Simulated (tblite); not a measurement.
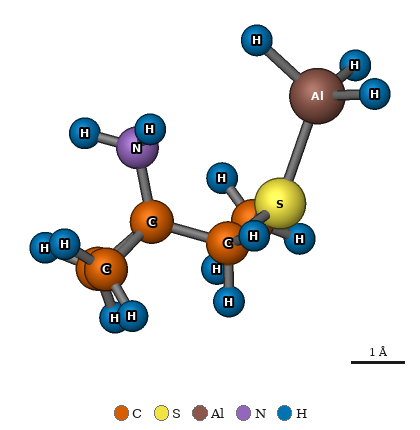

*The input geometry (ball-and-stick view, seen at a tilt). Sticks mark near contacts.*

Bond lengths as drawn: Al–H 1.59 to 1.60 Å, Al–S 2.18 Å, C–C 1.49 to 1.52 Å, C–H 1.09 to 1.13 Å, C–N 1.44 Å, C–S 1.74 to 1.76 Å and H–N 1.04 to 1.05 Å.

## Run report: C5H14AlNS, geometry relaxation (part 1 of 3)

The run: geometry relaxation of C5H14AlNS. Method and program: GFN2-xTB geometry optimisation, gas phase (tblite 0.8.0).

It belongs to a series of runs on one base structure; here: constitutional isomer.

Input file:
```
{"job": {"kind": "relax", "xc": "GFN2-xTB", "basis": "xTB"}, "charge": 0, "multiplicity": 1}
C      1.593400    -1.110200    -1.560300
S      1.460900    -0.749600     0.154500
Al     2.776800     0.823200     0.897600
C     -0.166500    -0.788900     0.774900
C     -1.113000     0.181500     0.147400
N     -0.769600     1.572400     0.252300
C     -2.559500    -0.106300     0.479700
C     -2.046300    -0.288100    -0.936000
H      2.375200    -1.881400    -1.697600
H      1.687000    -0.218800    -2.182300
H      0.617000    -1.614300    -1.840100
H      3.156900     0.603800     2.432200
H      4.145200     0.812900     0.081800
H      2.198400     2.309100     0.763800
H     -0.573300    -1.806800     0.569700
H     -0.129800    -0.699100     1.901700
H     -0.822700     1.944800     1.233700
H     -1.355400     2.206000    -0.335200
H     -3.219200     0.756300     0.708600
H     -2.764600    -1.018900     1.092800
H     -1.990100    -1.337900    -1.292300
H     -2.511200     0.429600    -1.647800
```

The first line tells a small driver script what to run in tblite; the rest is the geometry in Å.

Command:
```bash
OMP_NUM_THREADS=1 python <driver script> task.json out
```

Output:
```
step      E/eV     max force
  0    -680.41470    4.353
  1    -681.03863    3.124
  2    -681.45764    1.411
  3    -681.59742    0.734
  4    -681.69532    0.610
  5    -681.74201    0.373
  6    -681.76292    0.300
  7    -681.77595    0.271
  8    -681.78665    0.216
  9    -681.79680    0.211
 10    -681.80593    0.210
 11    -681.81385    0.224
 12    -681.82219    0.201
 13    -681.83190    0.232
 14    -681.84127    0.250
 15    -681.84847    0.194
 16    -681.85416    0.166
 17    -681.85999    0.191
 18    -681.86725    0.214
 19    -681.87568    0.253
 20    -681.88406    0.239
 21    -681.89200    0.222
 22    -681.89963    0.245
 23    -681.90715    0.239
 24    -681.91568    0.205
 25    -681.92631    0.266
 26    -681.93896    0.285
 27    -681.95223    0.292
 28    -681.96385    0.263
 29    -681.97408    0.246
 30    -681.98553    0.277
 31    -681.99849    0.288
 32    -682.01218    0.293
 33    -682.02588    0.267
 34    -682.03962    0.260
 35    -682.05306    0.277
 36    -682.05973    0.362
 37    -682.07646    0.301
 38    -682.09067    0.313
 39    -682.11686    0.399
 40    -682.13921    0.410
 41    -682.16275    0.351
 42    -682.19244    0.338
 43    -682.22085    0.398
 44    -682.24895    0.468
 45    -682.27863    0.455
 46    -682.30636    0.488
 47    -682.32917    0.380
 48    -682.34778    0.257
 49    -682.35951    0.270
 50    -682.37459    0.225
 51    -682.38195    0.148
 52    -682.38711    0.142
 53    -682.39230    0.178
 54    -682.39989    0.204
 55    -682.40727    0.167
 56    -682.41313    0.153
 57    -682.41882    0.174
 58    -682.42535    0.199
 59    -682.43162    0.183
 60    -682.43632    0.137
 61    -682.43937    0.094
 62    -682.44163    0.147
 63    -682.44401    0.171
 64    -682.44686    0.134
 65    -682.44978    0.153
 66    -682.45241    0.124
 67    -682.45477    0.119
 68    -682.45695    0.098
 69    -682.45904    0.110
 70    -682.46127    0.133
 71    -682.46382    0.118
 72    -682.46635    0.121
 73    -682.46841    0.092
 74    -682.46994    0.084
 75    -682.47136    0.092
 76    -682.47303    0.122
 77    -682.47462    0.109
 78    -682.47575    0.091
 79    -682.47661    0.061
 80    -682.47750    0.077
 81    -682.47844    0.072
 82    -682.47926    0.065
 83    -682.47989    0.063
 84    -682.48049    0.069
 85    -682.48122    0.083
 86    -682.48209    0.067
 87    -682.48295    0.068
 88    -682.48363    0.056
 89    -682.48420    0.053
 90    -682.48470    0.050
 91    -682.48515    0.053
 92    -682.48551    0.048
 93    -682.48574    0.027
 94    -682.48589    0.023
 95    -682.48602    0.026
 96    -682.48619    0.037
 97    -682.48642    0.043
 98    -682.48672    0.046
 99    -682.48705    0.037
100    -682.48739    0.040
101    -682.48779    0.047
102    -682.48832    0.060
103    -682.48891    0.059
104    -682.48934    0.038
105    -682.48960    0.042
106    -682.48982    0.038
107    -682.49009    0.036
108    -682.49037    0.033
109    -682.49056    0.029
110    -682.49068    0.025
111    -682.49080    0.032
112    -682.49102    0.047
113    -682.49135    0.061
114    -682.49172    0.055
115    -682.49204    0.034
116    -682.49229    0.036
117    -682.49255    0.039
118    -682.49286    0.040
119    -682.49318    0.033
120    -682.49350    0.031
121    -682.49381    0.034
122    -682.49417    0.041
123    -682.49463    0.046
124    -682.49517    0.049
125    -682.49569    0.059
126    -682.49609    0.045
127    -682.49642    0.032
128    -682.49678    0.036
129    -682.49729    0.062
130    -682.49798    0.086
131    -682.49863    0.114
132    -682.49967    0.078
133    -682.50080    0.063
134    -682.50192    0.054
135    -682.50261    0.061
136    -682.50325    0.051
137    -682.50364    0.065
138    -682.50416    0.058
139    -682.50475    0.058
140    -682.50572    0.053
141    -682.50622    0.047
142    -682.50684    0.040
143    -682.50728    0.035
144    -682.50752    0.034
145    -682.50773    0.034
146    -682.50790    0.030
147    -682.50806    0.023
148    -682.50819    0.021
149    -682.50830    0.017
150    -682.50837    0.016
151    -682.50844    0.017
152    -682.50852    0.021
153    -682.50864    0.026
154    -682.50879    0.026
155    -682.50894    0.026
156    -682.50909    0.024
157    -682.50923    0.029
158    -682.50938    0.029
159    -682.50951    0.023
160    -682.50960    0.023
161    -682.50968    0.023
162    -682.50979    0.024
163    -682.50993    0.027
164    -682.51013    0.034
165    -682.51038    0.037
166    -682.51066    0.034
167    -682.51092    0.033
168    -682.51112    0.029
169    -682.51126    0.027
170    -682.51138    0.022
171    -682.51151    0.031
172    -682.51162    0.021
173    -682.51170    0.018
174    -682.51175    0.015
175    -682.51179    0.013
176    -682.51183    0.013
177    -682.51186    0.011
178    -682.51189    0.011
179    -682.51191    0.011
180    -682.51193    0.010
181    -682.51194    0.008
```

Trajectory as extended XYZ (Å, eV, eV/Å), 22 of the 182 frames kept, from step=0 to step=181:
```
22
Properties=species:S:1:pos:R:3:forces:R:3 step=0 energy=-680.41470
C     1.5934   -1.1102   -1.5603   -1.6830  -1.3780  -1.7040
S     1.4609   -0.7496    0.1545    1.7180  -0.9030   1.0380
Al    2.7768    0.8232    0.8976    2.3590   3.4160   1.3100
C    -0.1665   -0.7889    0.7749   -1.8330  -1.1310   0.5610
C    -1.1130    0.1815    0.1474   -1.4250   1.2380   0.5150
N    -0.7696    1.5724    0.2523    0.2400   1.1380   0.0950
C    -2.5595   -0.1063    0.4797   -0.8090  -0.9130   0.6350
C    -2.0463   -0.2881   -0.9360   -0.9010  -0.0170  -0.0400
H     2.3752   -1.8814   -1.6976   -0.2060   0.7770  -0.0100
H     1.6870   -0.2188   -2.1823    0.3180  -0.2220   0.1530
H     0.6170   -1.6143   -1.8401    0.9480   0.4960   0.0820
H     3.1569    0.6038    2.4322   -0.5570  -0.6830  -0.1920
H     4.1452    0.8129    0.0818   -0.4300  -0.7030  -0.3580
H     2.1984    2.3091    0.7638   -0.4560  -0.5160  -0.2110
H    -0.5733   -1.8068    0.5697    0.2140   0.3890   0.1940
H    -0.1298   -0.6991    1.9017    0.2720   0.2330  -1.1160
H    -0.8227    1.9448    1.2337    0.1290  -0.7150  -1.1790
H    -1.3554    2.2060   -0.3352    0.6410  -0.9480   0.5670
H    -3.2192    0.7563    0.7086    0.5120  -0.8320  -0.2310
H    -2.7646   -1.0189    1.0928   -0.0420   0.9470  -0.6450
H    -1.9901   -1.3379   -1.2923    0.1130   1.0030   0.1410
H    -2.5112    0.4296   -1.6478    0.8780  -0.6730   0.3950
22
Properties=species:S:1:pos:R:3:forces:R:3 step=9 energy=-681.79680
C     1.5409   -1.1434   -1.5685    0.0690   0.0960   0.0540
S     1.5627   -0.7958    0.2266    0.0620   0.0140   0.0720
Al    2.9663    1.0810    0.9912   -0.0770   0.0530  -0.0500
C    -0.1924   -0.8113    0.7596   -0.1130   0.1150  -0.0050
C    -1.1693    0.1945    0.1830   -0.0970   0.0200   0.1130
N    -0.7303    1.5522    0.2336    0.1820  -0.0330  -0.0790
C    -2.6163   -0.1262    0.5057   -0.0960  -0.0560  -0.1330
C    -2.0928   -0.2706   -0.9021   -0.0160   0.0000   0.0950
H     2.3611   -1.8288   -1.7469    0.0590  -0.0260  -0.0160
H     1.6917   -0.2342   -2.1341   -0.0210   0.1550  -0.0020
H     0.6089   -1.6090   -1.8454   -0.1910  -0.0590   0.0660
H     3.0801    0.5043    2.4631   -0.0940   0.0140  -0.1320
H     4.1395    0.7118   -0.0066   -0.1300  -0.0210   0.0330
H     2.0879    2.3525    0.7235    0.0700  -0.1000   0.0070
H    -0.5733   -1.8138    0.5759    0.0940  -0.0880   0.0310
H    -0.1019   -0.6553    1.8356    0.0530   0.0020   0.0310
H    -0.7564    1.9065    1.1846    0.1290  -0.0190  -0.0090
H    -1.3073    2.1527   -0.3421    0.0330  -0.0170  -0.0390
H    -3.2807    0.7036    0.7140    0.0720  -0.0840  -0.0310
H    -2.8374   -1.0116    1.0820   -0.0430  -0.0140  -0.0780
H    -1.9546   -1.2732   -1.2845   -0.0370   0.0850  -0.0150
H    -2.4367    0.4334   -1.6491    0.0900  -0.0350   0.0850
22
Properties=species:S:1:pos:R:3:forces:R:3 step=17 energy=-681.85999
C     1.5249   -1.1034   -1.5402    0.0010   0.0660   0.0550
S     1.5687   -0.7815    0.2512    0.0600  -0.0320   0.0910
Al    2.9197    1.0863    0.9578   -0.1060   0.0560  -0.0330
C    -0.1833   -0.8208    0.7944   -0.0690   0.0070   0.0030
C    -1.1746    0.1667    0.2120    0.0130   0.0090   0.0170
N    -0.6767    1.5030    0.2078    0.0920   0.0070  -0.0220
C    -2.6400   -0.1399    0.4983    0.0420  -0.0090  -0.1300
C    -2.0816   -0.2680   -0.8965    0.0070  -0.0160   0.0110
H     2.3440   -1.7790   -1.7610    0.0380   0.0020   0.0200
H     1.6477   -0.1775   -2.0860   -0.0690   0.0850  -0.0550
H     0.5831   -1.5781   -1.7643   -0.1490  -0.0310  -0.1150
H     2.9853    0.4952    2.4025   -0.0220  -0.0150   0.1350
H     4.0627    0.6747   -0.0285    0.0590  -0.0150  -0.0880
H     2.0817    2.3648    0.7017   -0.0080   0.0800  -0.0470
H    -0.5127   -1.8401    0.6162   -0.1060  -0.0950   0.0870
H    -0.0726   -0.6457    1.8655   -0.0450  -0.0460   0.0390
H    -0.6008    1.8937    1.1397    0.0520  -0.0440   0.0500
H    -1.2367    2.1230   -0.3617   -0.0250  -0.0070  -0.0090
H    -3.3153    0.6840    0.7004    0.1560  -0.0840  -0.0150
H    -2.8971   -1.0485    1.0272    0.0760   0.1130  -0.0260
H    -1.9604   -1.2599   -1.3073   -0.0320   0.0300   0.0030
H    -2.3765    0.4706   -1.6299    0.0340  -0.0620   0.0290
22
Properties=species:S:1:pos:R:3:forces:R:3 step=26 energy=-681.93896
C     1.4344   -1.0179   -1.5046    0.0020   0.0520   0.1270
S     1.5290   -0.8632    0.3035    0.2340  -0.0900   0.1360
Al    2.8043    1.1169    0.9103   -0.1330   0.0160  -0.0540
C    -0.2051   -0.8942    0.8781    0.0740  -0.0210  -0.0480
C    -1.1116    0.1076    0.2140   -0.0420  -0.0670   0.0260
N    -0.5218    1.4095    0.1646   -0.1430  -0.0480   0.0870
C    -2.5894   -0.1377    0.4561   -0.0010   0.0650  -0.0760
C    -1.9981   -0.2866   -0.9264   -0.2280  -0.0380   0.0750
H     2.2821   -1.6395   -1.7708    0.0190   0.0660  -0.1520
H     1.4856   -0.0442   -1.9791    0.0500   0.0330   0.0350
H     0.5113   -1.5124   -1.7547   -0.1780  -0.1280  -0.0820
H     2.8137    0.5516    2.3918    0.0050   0.1110  -0.0390
H     3.9335    0.6508   -0.0940   -0.0160   0.0110   0.0580
H     2.0807    2.4697    0.6035    0.0380  -0.0920   0.0160
H    -0.5676   -1.9117    0.7664   -0.0580  -0.0930  -0.1160
H    -0.1186   -0.6822    1.9459    0.0390   0.0710  -0.0090
H    -0.3404    1.7861    1.0897    0.0330  -0.0390   0.0570
H    -1.1264    2.0537   -0.3289    0.0620   0.0960  -0.0340
H    -3.2379    0.7031    0.6617    0.0410  -0.0600  -0.0540
H    -2.8666   -1.0480    0.9772    0.0250   0.2190  -0.0490
H    -1.9578   -1.2763   -1.3585    0.0940   0.0340   0.0720
H    -2.2435    0.4842   -1.6467    0.0810  -0.0990   0.0230
22
Properties=species:S:1:pos:R:3:forces:R:3 step=34 energy=-682.03962
C     1.3145   -0.9355   -1.4355    0.1410   0.0750  -0.0500
S     1.5276   -1.1097    0.3617    0.0180   0.0980  -0.2110
Al    2.5767    1.1353    0.8108    0.0890   0.0550   0.0230
C    -0.2091   -1.0020    0.9345    0.0010   0.0270   0.0040
C    -1.0375    0.0322    0.2178    0.0200  -0.0260   0.0260
N    -0.3443    1.2861    0.1632    0.0860  -0.0840   0.1060
C    -2.5396   -0.0953    0.4031    0.1840   0.0760   0.0430
C    -1.8985   -0.3335   -0.9456   -0.2570   0.0110   0.0410
H     2.1748   -1.3907   -1.9157    0.0610  -0.0480   0.0960
H     1.2738    0.1182   -1.7077   -0.0570   0.0040   0.0760
H     0.4140   -1.4513   -1.7383   -0.0380  -0.0380  -0.0020
H     2.5862    0.7609    2.3515   -0.1370  -0.0280  -0.0840
H     3.7508    0.6323   -0.1183   -0.0670  -0.0550  -0.0030
H     2.0672    2.5631    0.4679   -0.1310  -0.0240  -0.0840
H    -0.6347   -2.0000    0.8545   -0.0610   0.0050  -0.0100
H    -0.1384   -0.7134    1.9845    0.0830  -0.1340   0.0870
H    -0.0445    1.5813    1.0898   -0.1580   0.1420   0.0300
H    -0.9068    2.0133   -0.2694    0.1570  -0.0510   0.1170
H    -3.1405    0.7912    0.5719    0.1330  -0.1110  -0.1370
H    -2.8786   -0.9600    0.9637   -0.0200   0.1590  -0.1490
H    -1.8941   -1.3365   -1.3481   -0.0040   0.0380   0.0850
H    -2.0295    0.4334   -1.6972   -0.0430  -0.0920  -0.0040
22
Properties=species:S:1:pos:R:3:forces:R:3 step=43 energy=-682.22085
C     1.2515   -0.8619   -1.4232    0.2190   0.0450   0.1130
S     1.5356   -1.2528    0.3232   -0.1880  -0.1980  -0.1300
Al    2.3287    1.1739    0.6773   -0.0560  -0.0220  -0.0260
C    -0.1812   -1.1370    0.9594   -0.1120   0.1890  -0.0320
C    -0.9300   -0.0196    0.2658   -0.1330   0.0420   0.0910
N    -0.1251    1.1849    0.3201   -0.1330  -0.1290   0.0420
C    -2.4420    0.0126    0.3713    0.0740  -0.0220  -0.0020
C    -1.7829   -0.3762   -0.9280   -0.3410   0.1250   0.1480
H     2.1475   -1.1614   -1.9600   -0.0300   0.0720   0.0260
H     1.0982    0.2193   -1.4848    0.1010  -0.1630  -0.2820
H     0.3946   -1.4136   -1.7858    0.0270  -0.0340  -0.0470
H     2.2292    0.9204    2.2324   -0.1410  -0.1000  -0.0110
H     3.5658    0.5750   -0.1205   -0.1050   0.0960   0.0120
H     1.9165    2.6043    0.2327    0.0380   0.1600  -0.1730
H    -0.7162   -2.0809    0.8594    0.2040  -0.0610  -0.0640
H    -0.0257   -0.9159    2.0164   -0.1710   0.0210   0.0480
H    -0.0247    1.5100    1.2848   -0.1220  -0.0820   0.0180
H    -0.5450    1.9597   -0.1915    0.0810  -0.1130  -0.0690
H    -2.9459    0.9740    0.3937    0.1480  -0.1800   0.1420
H    -2.9413   -0.7721    0.9256    0.0560   0.1980   0.0590
H    -1.8804   -1.4211   -1.2057    0.2100   0.1810   0.0050
H    -1.9375    0.2977   -1.7634    0.3730  -0.0260   0.1350
```

The GFN2-xTB geometry optimisation behind this (22 atoms in its input) took 5.6 s of wall time on one thread of Intel Xeon at 2.5 GHz, with a peak memory of 0.18 GiB. The host was shared, so the time is rough.
